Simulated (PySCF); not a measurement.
Consider C₁₀H₂₆Al₂O₂.

Input

```
{"job": {"kind": "nmr", "xc": "PBE0", "basis": {"default": "pcSseg-1", "Al": "pcSseg-2"}}, "charge": 0, "multiplicity": 1}
Al     0.731592     1.338602    -0.138764
C     -0.122312     2.889312    -0.986419
C      2.570623     1.415625     0.539188
O      0.433775    -0.213257    -1.133644
C      1.105850    -0.641302    -2.313034
C      2.321221    -1.473643    -1.947296
C      0.133284    -1.377513    -3.213671
Al    -0.792939    -1.070780    -0.014902
C     -0.044886    -2.714907     0.750395
C     -2.626015    -1.006182    -0.716300
O     -0.440940     0.453909     1.019842
C     -1.229816     1.002481     2.069532
C     -1.703925    -0.113530     2.980397
C     -0.422955     2.050587     2.811693
H     -1.177514     2.689414    -1.238279
H      0.386417     3.162308    -1.927647
H     -0.100873     3.792906    -0.353465
H      2.712334     2.236433     1.262577
H      3.302538     1.584115    -0.269959
H      2.854776     0.478871     1.047566
H      1.442624     0.271682    -2.837875
H      2.993218    -0.909108    -1.285226
H      2.015115    -2.391781    -1.422854
H      2.883205    -1.760007    -2.849059
H      0.617646    -1.663038    -4.158982
H     -0.738327    -0.747959    -3.442820
H     -0.223754    -2.300813    -2.727747
H     -0.667065    -3.109614     1.571600
H      0.968021    -2.553631     1.155955
H      0.028061    -3.522702     0.001257
H     -2.764065    -1.701907    -1.561694
H     -3.379685    -1.286825     0.039498
H     -2.889439     0.001306    -1.080831
H     -2.112187     1.489301     1.612229
H     -2.336122     0.284674     3.787437
H     -0.844064    -0.633271     3.430354
H     -2.302906    -0.852102     2.424725
H     -0.104183     2.859153     2.135004
H     -1.022862     2.508226     3.611978
H      0.474054     1.598176     3.262099
```

Command:

```sh
OMP_NUM_THREADS=2 python probes_run.py task.json out
```

Geometry: PBE0-D3(BJ)/def2-SVP.

All numbers below come from PySCF, PBE0/pcSseg-1 Al:pcSseg-2, SCF density, gas phase, non-relativistic.

> What can the converged electron density and electron localisation function tell about the bonding?

C–O (1.42 Å): ρ at the midpoint is about 1.9 e/Å³, with its minimum of 1.7 e/Å³ about 0.5 Å from C; the ELF peaks at about 0.90 between the atoms: a shared but strongly polarised pair.
Al–O (1.87 Å): the density is about 0.61 e/Å³ at the midpoint; the ELF peaks at about 0.90 in the valence shell of O, 0.6 Å from its nucleus, and is about 0.55 at the midpoint.
C–H (1.11 Å): ρ is about 2 e/Å³ halfway; the ELF climbs to about 1 towards the hydrogen, as it does in any bond to H; a covalent bond by its length.

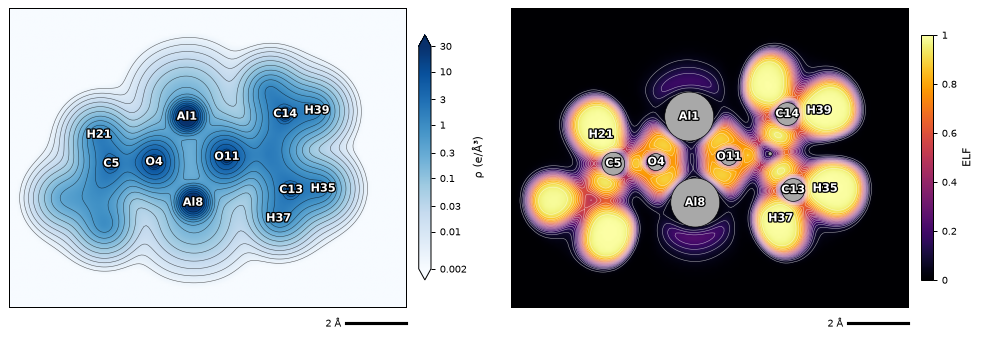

Computed electron density and electron localisation function on the plane of atoms O4, Al1 and O11, in this order. Grey discs cover the atomic cores in the ELF map. 

Run time: the PBE0/pcSseg-1 Al:pcSseg-2 NMR shielding run behind this (40 atoms in its input) took 4.7 min of wall time on 2 threads of Intel Xeon Platinum 8259CL, with a peak memory of 3.4 GiB. The host was shared with other jobs.
